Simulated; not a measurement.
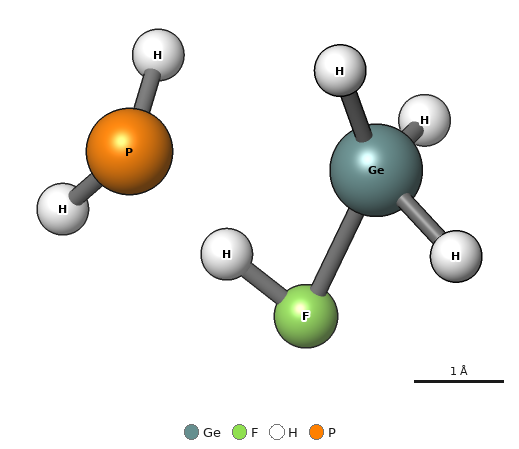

**Figure 1.** The structure as given in the input (ball-and-stick view, seen at a tilt). Sticks mark near contacts. Bond lengths as drawn: F–Ge 2.06 Å, F–H 1.18 Å, Ge–H 1.53 to 1.54 Å and H–P 1.43 to 1.44 Å.

GePH6F: molecular dynamics (part 1 of 4)

- system: GePH6F
- method: RKS PBE0/def2-SVPD

It belongs to a series of runs on one base structure; here: dynamics from the highest image of the converged band.

**Input file**
```yaml
crystal:
  periodic: [false, false, false]
  atoms:
    - { symbol: Ge, position_ang: [-0.106752, 0.036651, -0.125772] }
    - { symbol: F, position_ang: [0.042842, -0.820172, 1.74478] }
    - { symbol: H, position_ang: [1.275621, 0.638075, 0.140293] }
    - { symbol: H, position_ang: [-0.950311, 1.075487, -0.896986] }
    - { symbol: H, position_ang: [-0.133556, -1.322595, -0.823003] }
    - { symbol: P, position_ang: [-2.523607, 0.428717, 1.2448] }
    - { symbol: H, position_ang: [-2.970636, -0.445055, 0.204658] }
    - { symbol: H, position_ang: [-2.90947, -0.502673, 2.266426] }
    - { symbol: H, position_ang: [-1.051031, -0.400535, 1.640704] }
basis:
  gaussian: { orbitals: def2-SVPD }
hamiltonian:
  xc: pbe0
md:
  timestep: 0.5
  n_steps: 200
  ensemble: nve
  temperature: 300.0
  initial_velocities: maxwell_boltzmann
  seed: 3693
```

Run on 4 threads of Arm Neoverse V1, 24 GiB of memory available, shared host.

Launch command:
```bash
dft run input.yaml --threads 4 --pin off --max-ram 5120MiB --backend cpu --events-out ev --progress --plain --runs-dir out
```

**Log**
```
Engine: dft, aarch64-unknown-linux-gnu
Functional definition: PBE0
  parameter a = 0.25
  parameter kappa = 0.804
  parameter beta = 0.06672455060314922
  exchange = (1 - a)*pbe_x(kappa = kappa, mu = beta*pi^2/3) + a*exact_x
  correlation = pbe_c(beta = beta)
1354 factors; integrals over basis functions are off by at most 3.5e-4 eV
mean field evaluation 1: about -68592.7859 eV, gradient 3.3e1 eV
mean field evaluation 2: about -68588.5414 eV, gradient 6.3e1 eV
mean field evaluation 4: about -68594.5146 eV, gradient 2.0e0 eV
mean field evaluation 8: about -68594.5252 eV, gradient 7.5e-2 eV
mean field -68594.52526745 eV, -2520.8023085398 hartree, gradient 3.6e-5 eV, S^2 0.000000; 0 other end points of the search recorded, 0 dependent functions left out
the calculation of the forces begins
reference -68594.52530199 eV, -2520.8023098091 hartree; 31, 31 occupied and 102, 102 virtual orbitals, 1354 factors
md step     0: t =     0.00 fs  T =   300.0 K  F+E_penalty+E_count = -68594.52526745 eV  E_kin = 0.271446 eV  conserved = -68594.25382146 eV  (26 SCF iters)
these checks for a lower state are left out or cut short: starts, cluster_reference, orbital_swaps, neighbouring_geometries, increment
1354 factors; integrals over basis functions are off by at most 3.5e-4 eV
mean field evaluation 16: about -68594.5140 eV, gradient 1.6e0 eV
mean field -68594.52068767 eV, -2520.8021402360 hartree, gradient 6.0e-5 eV, S^2 0.000000; 0 other end points of the search recorded, 0 dependent functions left out
the calculation of the forces begins
reference -68594.52072225 eV, -2520.8021415065 hartree; 31, 31 occupied and 102, 102 virtual orbitals, 1354 factors
md step     1: t =     0.50 fs  T =   295.0 K  F+E_penalty+E_count = -68594.52068767 eV  E_kin = 0.266920 eV  conserved = -68594.25376754 eV  (27 SCF iters)
[... from here on the SCF iterations and repeated set-up lines of each step are left out, up to the last step ...]
md step     2: t =     1.00 fs  T =   280.5 K  F+E_penalty+E_count = -68594.50746647 eV  E_kin = 0.253841 eV  conserved = -68594.25362577 eV  (26 SCF iters)
md step     3: t =     1.50 fs  T =   259.1 K  F+E_penalty+E_count = -68594.48784751 eV  E_kin = 0.234429 eV  conserved = -68594.25341829 eV  (26 SCF iters)
md step     4: t =     2.00 fs  T =   234.2 K  F+E_penalty+E_count = -68594.46512422 eV  E_kin = 0.211948 eV  conserved = -68594.25317631 eV  (26 SCF iters)
md step     5: t =     2.50 fs  T =   210.2 K  F+E_penalty+E_count = -68594.44313238 eV  E_kin = 0.190194 eV  conserved = -68594.25293851 eV  (26 SCF iters)
md step     6: t =     3.00 fs  T =   191.1 K  F+E_penalty+E_count = -68594.42564065 eV  E_kin = 0.172897 eV  conserved = -68594.25274377 eV  (27 SCF iters)
md step     7: t =     3.50 fs  T =   180.3 K  F+E_penalty+E_count = -68594.41573677 eV  E_kin = 0.163111 eV  conserved = -68594.25262528 eV  (27 SCF iters)
md step     8: t =     4.00 fs  T =   179.8 K  F+E_penalty+E_count = -68594.41532133 eV  E_kin = 0.162723 eV  conserved = -68594.25259811 eV  (27 SCF iters)
md step     9: t =     4.50 fs  T =   190.3 K  F+E_penalty+E_count = -68594.42484333 eV  E_kin = 0.172181 eV  conserved = -68594.25266186 eV  (26 SCF iters)
md step    10: t =     5.00 fs  T =   210.6 K  F+E_penalty+E_count = -68594.44331569 eV  E_kin = 0.190519 eV  conserved = -68594.25279629 eV  (26 SCF iters)
md step    11: t =     5.50 fs  T =   238.3 K  F+E_penalty+E_count = -68594.46861302 eV  E_kin = 0.215638 eV  conserved = -68594.25297470 eV  (26 SCF iters)
md step    12: t =     6.00 fs  T =   270.5 K  F+E_penalty+E_count = -68594.49792550 eV  E_kin = 0.244761 eV  conserved = -68594.25316470 eV  (28 SCF iters)
md step    13: t =     6.50 fs  T =   303.8 K  F+E_penalty+E_count = -68594.52826547 eV  E_kin = 0.274926 eV  conserved = -68594.25333942 eV  (26 SCF iters)
md step    14: t =     7.00 fs  T =   335.3 K  F+E_penalty+E_count = -68594.55690258 eV  E_kin = 0.303421 eV  conserved = -68594.25348148 eV  (27 SCF iters)
md step    15: t =     7.50 fs  T =   362.6 K  F+E_penalty+E_count = -68594.58166998 eV  E_kin = 0.328088 eV  conserved = -68594.25358229 eV  (26 SCF iters)
md step    16: t =     8.00 fs  T =   384.0 K  F+E_penalty+E_count = -68594.60113214 eV  E_kin = 0.347491 eV  conserved = -68594.25364072 eV  (26 SCF iters)
md step    17: t =     8.50 fs  T =   398.9 K  F+E_penalty+E_count = -68594.61462941 eV  E_kin = 0.360968 eV  conserved = -68594.25366113 eV  (26 SCF iters)
md step    18: t =     9.00 fs  T =   407.3 K  F+E_penalty+E_count = -68594.62222561 eV  E_kin = 0.368573 eV  conserved = -68594.25365238 eV  (26 SCF iters)
md step    19: t =     9.50 fs  T =   410.0 K  F+E_penalty+E_count = -68594.62458375 eV  E_kin = 0.370961 eV  conserved = -68594.25362245 eV  (28 SCF iters)
md step    20: t =    10.00 fs  T =   408.1 K  F+E_penalty+E_count = -68594.62282779 eV  E_kin = 0.369250 eV  conserved = -68594.25357762 eV  (25 SCF iters)
md step    21: t =    10.50 fs  T =   403.3 K  F+E_penalty+E_count = -68594.61845032 eV  E_kin = 0.364941 eV  conserved = -68594.25350949 eV  (24 SCF iters)
md step    22: t =    11.00 fs  T =   397.8 K  F+E_penalty+E_count = -68594.61337746 eV  E_kin = 0.359978 eV  conserved = -68594.25339905 eV  (25 SCF iters)
md step    23: t =    11.50 fs  T =   394.5 K  F+E_penalty+E_count = -68594.61019781 eV  E_kin = 0.356975 eV  conserved = -68594.25322293 eV  (25 SCF iters)
md step    24: t =    12.00 fs  T =   397.3 K  F+E_penalty+E_count = -68594.61242693 eV  E_kin = 0.359449 eV  conserved = -68594.25297764 eV  (25 SCF iters)
md step    25: t =    12.50 fs  T =   410.8 K  F+E_penalty+E_count = -68594.62444163 eV  E_kin = 0.371729 eV  conserved = -68594.25271271 eV  (25 SCF iters)
md step    26: t =    13.00 fs  T =   440.0 K  F+E_penalty+E_count = -68594.65064134 eV  E_kin = 0.398105 eV  conserved = -68594.25253631 eV  (25 SCF iters)
md step    27: t =    13.50 fs  T =   487.6 K  F+E_penalty+E_count = -68594.69377949 eV  E_kin = 0.441201 eV  conserved = -68594.25257841 eV  (28 SCF iters)
md step    28: t =    14.00 fs  T =   552.8 K  F+E_penalty+E_count = -68594.75310862 eV  E_kin = 0.500210 eV  conserved = -68594.25289836 eV  (28 SCF iters)
md step    29: t =    14.50 fs  T =   630.1 K  F+E_penalty+E_count = -68594.82355899 eV  E_kin = 0.570127 eV  conserved = -68594.25343212 eV  (28 SCF iters)
md step    30: t =    15.00 fs  T =   710.3 K  F+E_penalty+E_count = -68594.89674727 eV  E_kin = 0.642735 eV  conserved = -68594.25401183 eV  (26 SCF iters)
md step    31: t =    15.50 fs  T =   783.6 K  F+E_penalty+E_count = -68594.96351429 eV  E_kin = 0.709062 eV  conserved = -68594.25445262 eV  (26 SCF iters)
md step    32: t =    16.00 fs  T =   842.3 K  F+E_penalty+E_count = -68595.01673709 eV  E_kin = 0.762100 eV  conserved = -68594.25463758 eV  (26 SCF iters)
md step    33: t =    16.50 fs  T =   882.6 K  F+E_penalty+E_count = -68595.05316397 eV  E_kin = 0.798615 eV  conserved = -68594.25454921 eV  (26 SCF iters)
md step    34: t =    17.00 fs  T =   905.7 K  F+E_penalty+E_count = -68595.07377629 eV  E_kin = 0.819530 eV  conserved = -68594.25424615 eV  (25 SCF iters)
md step    35: t =    17.50 fs  T =   916.4 K  F+E_penalty+E_count = -68595.08295756 eV  E_kin = 0.829134 eV  conserved = -68594.25382382 eV  (26 SCF iters)
md step    36: t =    18.00 fs  T =   921.4 K  F+E_penalty+E_count = -68595.08705870 eV  E_kin = 0.833679 eV  conserved = -68594.25338011 eV  (25 SCF iters)
md step    37: t =    18.50 fs  T =   928.2 K  F+E_penalty+E_count = -68595.09288534 eV  E_kin = 0.839889 eV  conserved = -68594.25299650 eV  (25 SCF iters)
md step    38: t =    19.00 fs  T =   943.5 K  F+E_penalty+E_count = -68595.10642093 eV  E_kin = 0.853695 eV  conserved = -68594.25272567 eV  (25 SCF iters)
md step    39: t =    19.50 fs  T =   971.9 K  F+E_penalty+E_count = -68595.13194843 eV  E_kin = 0.879353 eV  conserved = -68594.25259540 eV  (25 SCF iters)
md step    40: t =    20.00 fs  T =  1015.7 K  F+E_penalty+E_count = -68595.17159458 eV  E_kin = 0.918987 eV  conserved = -68594.25260723 eV  (25 SCF iters)
md step    41: t =    20.50 fs  T =  1074.8 K  F+E_penalty+E_count = -68595.22527842 eV  E_kin = 0.972536 eV  conserved = -68594.25274259 eV  (26 SCF iters)
md step    42: t =    21.00 fs  T =  1147.2 K  F+E_penalty+E_count = -68595.29096752 eV  E_kin = 1.037991 eV  conserved = -68594.25297660 eV  (25 SCF iters)
md step    43: t =    21.50 fs  T =  1228.8 K  F+E_penalty+E_count = -68595.36508487 eV  E_kin = 1.111805 eV  conserved = -68594.25328027 eV  (25 SCF iters)
md step    44: t =    22.00 fs  T =  1314.4 K  F+E_penalty+E_count = -68595.44295759 eV  E_kin = 1.189328 eV  conserved = -68594.25362912 eV  (25 SCF iters)
md step    45: t =    22.50 fs  T =  1398.3 K  F+E_penalty+E_count = -68595.51922703 eV  E_kin = 1.265228 eV  conserved = -68594.25399874 eV  (25 SCF iters)
md step    46: t =    23.00 fs  T =  1474.2 K  F+E_penalty+E_count = -68595.58826180 eV  E_kin = 1.333904 eV  conserved = -68594.25435816 eV  (25 SCF iters)
md step    47: t =    23.50 fs  T =  1536.2 K  F+E_penalty+E_count = -68595.64468064 eV  E_kin = 1.390021 eV  conserved = -68594.25465988 eV  (25 SCF iters)
md step    48: t =    24.00 fs  T =  1579.6 K  F+E_penalty+E_count = -68595.68412027 eV  E_kin = 1.429285 eV  conserved = -68594.25483499 eV  (28 SCF iters)
md step    49: t =    24.50 fs  T =  1602.0 K  F+E_penalty+E_count = -68595.70429770 eV  E_kin = 1.449496 eV  conserved = -68594.25480219 eV  (28 SCF iters)
md step    50: t =    25.00 fs  T =  1604.4 K  F+E_penalty+E_count = -68595.70620308 eV  E_kin = 1.451703 eV  conserved = -68594.25450038 eV  (28 SCF iters)
md step    51: t =    25.50 fs  T =  1592.6 K  F+E_penalty+E_count = -68595.69493946 eV  E_kin = 1.441001 eV  conserved = -68594.25393799 eV  (28 SCF iters)
md step    52: t =    26.00 fs  T =  1576.3 K  F+E_penalty+E_count = -68595.67947298 eV  E_kin = 1.426234 eV  conserved = -68594.25323861 eV  (28 SCF iters)
md step    53: t =    26.50 fs  T =  1567.2 K  F+E_penalty+E_count = -68595.67067772 eV  E_kin = 1.418044 eV  conserved = -68594.25263330 eV  (28 SCF iters)
md step    54: t =    27.00 fs  T =  1575.4 K  F+E_penalty+E_count = -68595.67785648 eV  E_kin = 1.425491 eV  conserved = -68594.25236504 eV  (28 SCF iters)
md step    55: t =    27.50 fs  T =  1605.4 K  F+E_penalty+E_count = -68595.70511909 eV  E_kin = 1.452561 eV  conserved = -68594.25255843 eV  (28 SCF iters)
md step    56: t =    28.00 fs  T =  1653.8 K  F+E_penalty+E_count = -68595.74955999 eV  E_kin = 1.496420 eV  conserved = -68594.25313952 eV  (28 SCF iters)
md step    57: t =    28.50 fs  T =  1711.4 K  F+E_penalty+E_count = -68595.80236357 eV  E_kin = 1.548486 eV  conserved = -68594.25387729 eV  (28 SCF iters)
md step    58: t =    29.00 fs  T =  1765.7 K  F+E_penalty+E_count = -68595.85219385 eV  E_kin = 1.597673 eV  conserved = -68594.25452048 eV  (28 SCF iters)
md step    59: t =    29.50 fs  T =  1805.9 K  F+E_penalty+E_count = -68595.88896622 eV  E_kin = 1.634056 eV  conserved = -68594.25491009 eV  (28 SCF iters)
md step    60: t =    30.00 fs  T =  1825.0 K  F+E_penalty+E_count = -68595.90634588 eV  E_kin = 1.651337 eV  conserved = -68594.25500875 eV  (28 SCF iters)
md step    61: t =    30.50 fs  T =  1820.9 K  F+E_penalty+E_count = -68595.90245677 eV  E_kin = 1.647592 eV  conserved = -68594.25486513 eV  (26 SCF iters)
md step    62: t =    31.00 fs  T =  1795.6 K  F+E_penalty+E_count = -68595.87925931 eV  E_kin = 1.624699 eV  conserved = -68594.25456056 eV  (25 SCF iters)
md step    63: t =    31.50 fs  T =  1754.2 K  F+E_penalty+E_count = -68595.84136519 eV  E_kin = 1.587194 eV  conserved = -68594.25417129 eV  (25 SCF iters)
md step    64: t =    32.00 fs  T =  1703.2 K  F+E_penalty+E_count = -68595.79486313 eV  E_kin = 1.541108 eV  conserved = -68594.25375469 eV  (25 SCF iters)
md step    65: t =    32.50 fs  T =  1650.1 K  F+E_penalty+E_count = -68595.74638849 eV  E_kin = 1.493038 eV  conserved = -68594.25335034 eV  (25 SCF iters)
md step    66: t =    33.00 fs  T =  1601.9 K  F+E_penalty+E_count = -68595.70243039 eV  E_kin = 1.449438 eV  conserved = -68594.25299284 eV  (25 SCF iters)
md step    67: t =    33.50 fs  T =  1565.0 K  F+E_penalty+E_count = -68595.66874932 eV  E_kin = 1.416037 eV  conserved = -68594.25271237 eV  (25 SCF iters)
md step    68: t =    34.00 fs  T =  1544.3 K  F+E_penalty+E_count = -68595.64983919 eV  E_kin = 1.397296 eV  conserved = -68594.25254282 eV  (28 SCF iters)
md step    69: t =    34.50 fs  T =  1542.7 K  F+E_penalty+E_count = -68595.64840199 eV  E_kin = 1.395893 eV  conserved = -68594.25250883 eV  (28 SCF iters)
md step    70: t =    35.00 fs  T =  1560.9 K  F+E_penalty+E_count = -68595.66494713 eV  E_kin = 1.412324 eV  conserved = -68594.25262296 eV  (28 SCF iters)
md step    71: t =    35.50 fs  T =  1596.7 K  F+E_penalty+E_count = -68595.69761386 eV  E_kin = 1.444736 eV  conserved = -68594.25287787 eV  (28 SCF iters)
md step    72: t =    36.00 fs  T =  1645.7 K  F+E_penalty+E_count = -68595.74231079 eV  E_kin = 1.489066 eV  conserved = -68594.25324458 eV  (28 SCF iters)
md step    73: t =    36.50 fs  T =  1701.5 K  F+E_penalty+E_count = -68595.79318734 eV  E_kin = 1.539508 eV  conserved = -68594.25367914 eV  (28 SCF iters)
md step    74: t =    37.00 fs  T =  1756.4 K  F+E_penalty+E_count = -68595.84337558 eV  E_kin = 1.589255 eV  conserved = -68594.25412037 eV  (28 SCF iters)
md step    75: t =    37.50 fs  T =  1803.1 K  F+E_penalty+E_count = -68595.88597028 eV  E_kin = 1.631471 eV  conserved = -68594.25449965 eV  (28 SCF iters)
md step    76: t =    38.00 fs  T =  1835.1 K  F+E_penalty+E_count = -68595.91518001 eV  E_kin = 1.660447 eV  conserved = -68594.25473324 eV  (28 SCF iters)
md step    77: t =    38.50 fs  T =  1848.9 K  F+E_penalty+E_count = -68595.92762454 eV  E_kin = 1.672885 eV  conserved = -68594.25473980 eV  (28 SCF iters)
md step    78: t =    39.00 fs  T =  1844.7 K  F+E_penalty+E_count = -68595.92355008 eV  E_kin = 1.669081 eV  conserved = -68594.25446951 eV  (28 SCF iters)
md step    79: t =    39.50 fs  T =  1827.5 K  F+E_penalty+E_count = -68595.90750499 eV  E_kin = 1.653558 eV  conserved = -68594.25394666 eV  (28 SCF iters)
md step    80: t =    40.00 fs  T =  1806.5 K  F+E_penalty+E_count = -68595.88784815 eV  E_kin = 1.634548 eV  conserved = -68594.25330052 eV  (28 SCF iters)
md step    81: t =    40.50 fs  T =  1792.6 K  F+E_penalty+E_count = -68595.87469745 eV  E_kin = 1.621956 eV  conserved = -68594.25274104 eV  (24 SCF iters)
md step    82: t =    41.00 fs  T =  1795.1 K  F+E_penalty+E_count = -68595.87673292 eV  E_kin = 1.624264 eV  conserved = -68594.25246873 eV  (25 SCF iters)
md step    83: t =    41.50 fs  T =  1818.7 K  F+E_penalty+E_count = -68595.89819961 eV  E_kin = 1.645633 eV  conserved = -68594.25256690 eV  (23 SCF iters)
md step    84: t =    42.00 fs  T =  1861.9 K  F+E_penalty+E_count = -68595.93764735 eV  E_kin = 1.684684 eV  conserved = -68594.25296317 eV  (23 SCF iters)
md step    85: t =    42.50 fs  T =  1918.0 K  F+E_penalty+E_count = -68595.98897307 eV  E_kin = 1.735488 eV  conserved = -68594.25348490 eV  (24 SCF iters)
md step    86: t =    43.00 fs  T =  1978.3 K  F+E_penalty+E_count = -68596.04396612 eV  E_kin = 1.790003 eV  conserved = -68594.25396263 eV  (24 SCF iters)
md step    87: t =    43.50 fs  T =  2034.2 K  F+E_penalty+E_count = -68596.09489773 eV  E_kin = 1.840602 eV  conserved = -68594.25429537 eV  (24 SCF iters)
md step    88: t =    44.00 fs  T =  2079.6 K  F+E_penalty+E_count = -68596.13614449 eV  E_kin = 1.881685 eV  conserved = -68594.25445972 eV  (24 SCF iters)
md step    89: t =    44.50 fs  T =  2111.1 K  F+E_penalty+E_count = -68596.16467260 eV  E_kin = 1.910194 eV  conserved = -68594.25447818 eV  (24 SCF iters)
md step    90: t =    45.00 fs  T =  2127.9 K  F+E_penalty+E_count = -68596.17977490 eV  E_kin = 1.925384 eV  conserved = -68594.25439054 eV  (24 SCF iters)
md step    91: t =    45.50 fs  T =  2131.1 K  F+E_penalty+E_count = -68596.18250791 eV  E_kin = 1.928274 eV  conserved = -68594.25423376 eV  (24 SCF iters)
md step    92: t =    46.00 fs  T =  2123.2 K  F+E_penalty+E_count = -68596.17513131 eV  E_kin = 1.921097 eV  conserved = -68594.25403435 eV  (24 SCF iters)
md step    93: t =    46.50 fs  T =  2107.4 K  F+E_penalty+E_count = -68596.16067055 eV  E_kin = 1.906858 eV  conserved = -68594.25381212 eV  (24 SCF iters)
md step    94: t =    47.00 fs  T =  2087.7 K  F+E_penalty+E_count = -68596.14259455 eV  E_kin = 1.889014 eV  conserved = -68594.25358012 eV  (24 SCF iters)
md step    95: t =    47.50 fs  T =  2068.1 K  F+E_penalty+E_count = -68596.12457170 eV  E_kin = 1.871221 eV  conserved = -68594.25335085 eV  (24 SCF iters)
md step    96: t =    48.00 fs  T =  2052.4 K  F+E_penalty+E_count = -68596.11023093 eV  E_kin = 1.857089 eV  conserved = -68594.25314166 eV  (24 SCF iters)
md step    97: t =    48.50 fs  T =  2044.5 K  F+E_penalty+E_count = -68596.10286523 eV  E_kin = 1.849890 eV  conserved = -68594.25297528 eV  (24 SCF iters)
md step    98: t =    49.00 fs  T =  2047.0 K  F+E_penalty+E_count = -68596.10505408 eV  E_kin = 1.852173 eV  conserved = -68594.25288134 eV  (24 SCF iters)
md step    99: t =    49.50 fs  T =  2061.5 K  F+E_penalty+E_count = -68596.11821494 eV  E_kin = 1.865330 eV  conserved = -68594.25288472 eV  (24 SCF iters)
md step   100: t =    50.00 fs  T =  2087.9 K  F+E_penalty+E_count = -68596.14219214 eV  E_kin = 1.889187 eV  conserved = -68594.25300467 eV  (24 SCF iters)
md step   101: t =    50.50 fs  T =  2123.9 K  F+E_penalty+E_count = -68596.17498687 eV  E_kin = 1.921745 eV  conserved = -68594.25324176 eV  (24 SCF iters)
md step   102: t =    51.00 fs  T =  2165.3 K  F+E_penalty+E_count = -68596.21277609 eV  E_kin = 1.959205 eV  conserved = -68594.25357139 eV  (26 SCF iters)
md step   103: t =    51.50 fs  T =  2206.4 K  F+E_penalty+E_count = -68596.25030920 eV  E_kin = 1.996366 eV  conserved = -68594.25394294 eV  (24 SCF iters)
md step   104: t =    52.00 fs  T =  2240.7 K  F+E_penalty+E_count = -68596.28170927 eV  E_kin = 2.027425 eV  conserved = -68594.25428469 eV  (25 SCF iters)
md step   105: t =    52.50 fs  T =  2262.4 K  F+E_penalty+E_count = -68596.30161570 eV  E_kin = 2.047107 eV  conserved = -68594.25450890 eV  (28 SCF iters)
```

The PBE0/def2-SVPD dynamics run behind this (9 atoms in its input) took 6.9 min of wall time on 4 threads of Arm Neoverse V1. The machine was shared with other jobs. The program was a development build.
